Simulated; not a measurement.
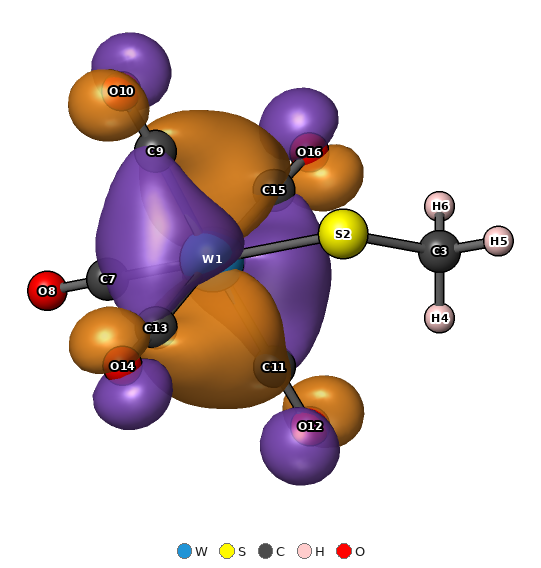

The picture shows: C$_{6}$H$_{3}$O$_{5}$SW (charge −1, triplet). The HOMO−1 (β) at ±0.08 Å⁻³ᐟ² (orange and purple are the two phases), seen from one side.

Geometry: r2SCAN-D4/def2-SVP; core potentials replace the inner electrons of W; the highest occupied orbital lies above zero, a sign that basis and functional describe the outermost electron poorly.

These are results of UKS PBE0-D4/def2-SVP, not measurements.

Input

```
crystal:
  periodic: [false, false, false]
  atoms:
    - {symbol: W, position_ang: [0.370513, 0.340977, -0.650415]}
    - {symbol: S, position_ang: [0.320253, 0.368380, 1.895387]}
    - {symbol: C, position_ang: [-0.938390, -0.841913, 2.418918]}
    - {symbol: H, position_ang: [-1.920742, -0.566634, 2.001839]}
    - {symbol: H, position_ang: [-1.002102, -0.872599, 3.518026]}
    - {symbol: H, position_ang: [-0.678683, -1.843126, 2.038191]}
    - {symbol: C, position_ang: [0.436326, 0.344964, -2.660870]}
    - {symbol: O, position_ang: [0.466512, 0.339874, -3.824898]}
    - {symbol: C, position_ang: [2.439269, 0.411244, -0.542785]}
    - {symbol: O, position_ang: [3.606203, 0.464743, -0.515311]}
    - {symbol: C, position_ang: [-1.697452, 0.271714, -0.656010]}
    - {symbol: O, position_ang: [-2.867061, 0.212371, -0.658407]}
    - {symbol: C, position_ang: [0.462748, 2.411430, -0.602805]}
    - {symbol: O, position_ang: [0.528892, 3.578018, -0.606568]}
    - {symbol: C, position_ang: [0.274177, -1.725591, -0.593843]}
    - {symbol: O, position_ang: [0.199517, -2.893850, -0.560440]}
basis:
  gaussian: {orbitals: def2-SVP, initial_orbitals: start.molden}
total_charge: -1
magnetization: {spin_polarized: true, initial_magnetization: 2}
hamiltonian: {xc: pbe0, dispersion: d4}
scf: {omitted_lower_state_checks: [starts]}
output: {orbitals: {seedname: orbitals}}
```

Command:

```sh
dft run in.yaml --threads 4 --pin off --events-out ev --progress --plain --max-ram 6963MiB
```

**What is the character of this orbital?**

It lies mainly on W1 (about 45 %), C11 (about 10 %), C15 (about 10 %), C9 (about 5 %) and C13 (about 5 %). Its energy is −2.61 eV.

Run time: the PBE0-D4/def2-SVP single point behind this (16 atoms in its input) took 19 s on 4 threads of Arm Neoverse V2. The host was shared with other jobs. The program was a development build.
